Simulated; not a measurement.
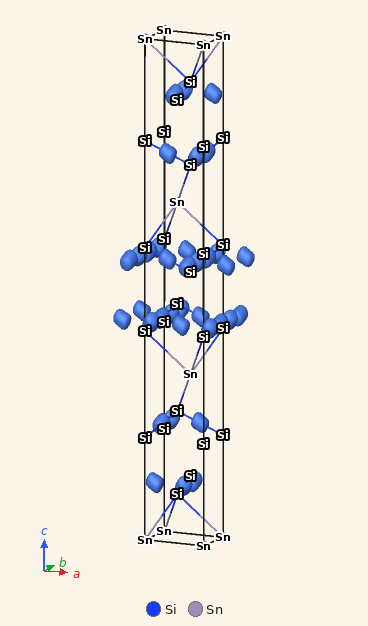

The picture shows: Si4Sn. Isosurface of the ELF at 0.85 (blue), seen slightly off an axis. Core shells and regions of very low density are left out. Sticks mark near contacts.

Space group R-3m; a structure generated by program, which may or may not match a known phase.

Method: DFT PBE, scalar-relativistic, plane waves, PAW.

In a PAW calculation such maps are meaningful between the atoms, not at the nuclei.

Where are the electrons localised?

Answer. At this value the surface marks out 18 regions between bonded Si–Si atoms, counted in one cell of 15 atoms. Any copies at cell faces, edges or corners count once.

Values along some short contacts:
Si–Si (2.42 Å): the ELF peaks at about 0.90 between the atoms. Si–Sn (2.93 Å): the ELF peaks at about 0.75 in the valence shell of Si, 1.0 Å from its nucleus, and is about 0.50 at the midpoint.

Timing: the PBE cell relaxation behind this (5 atoms in its input) took 4.3 min of wall time on one thread of Intel Xeon Platinum 8259CL (Skylake/Cascade Lake), with a peak memory of 0.67 GiB. The host was shared with other jobs. The program was a development build.
